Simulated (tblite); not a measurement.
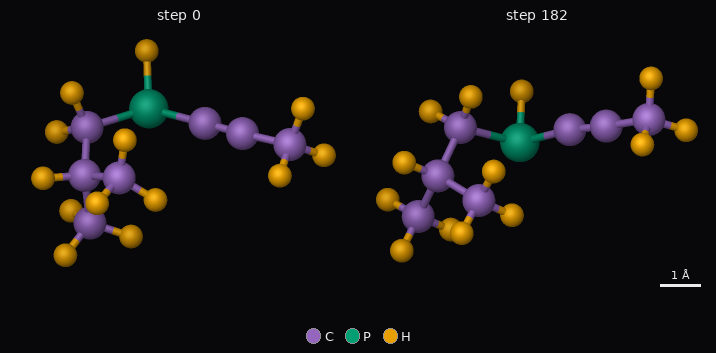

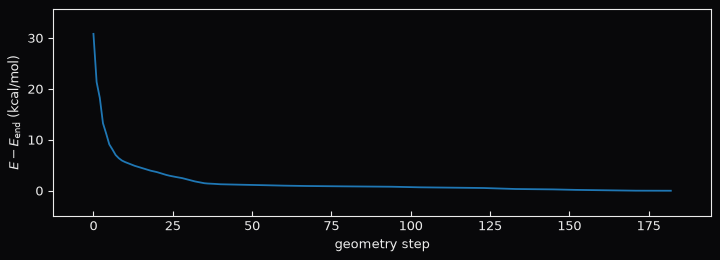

First and last geometry of a relaxation of C7H13P, with the history of the run. A ball-and-stick model, seen from a free direction.

These are results of tblite 0.8.0, GFN2-xTB geometry optimisation, gas phase, not measurements. 

What do the curves and the structures tell?

Answer. It converged. The atom that moves furthest after the best rigid fit is an H atom (1.20 Å). By element the largest moves are H 1.20 Å, P 0.93 Å, C 0.77 Å. Among the contacts that change: H–P 1.485 → 1.408 Å, C–P 1.798 → 1.874 Å, C–C 1.479 → 1.530 Å, C–H 1.133 → 1.095 Å. Among the angles between lasting bonds that change: C–P–H 108.9° → 93.9°, C–P–C 113.4° → 99.3°, C–P–H 107.3° → 93.5°. Among other motions, groups turn about C–C by about 25°, C–C by about 25°. After 182 geometry steps the energy has fallen by 30.8 kcal/mol.
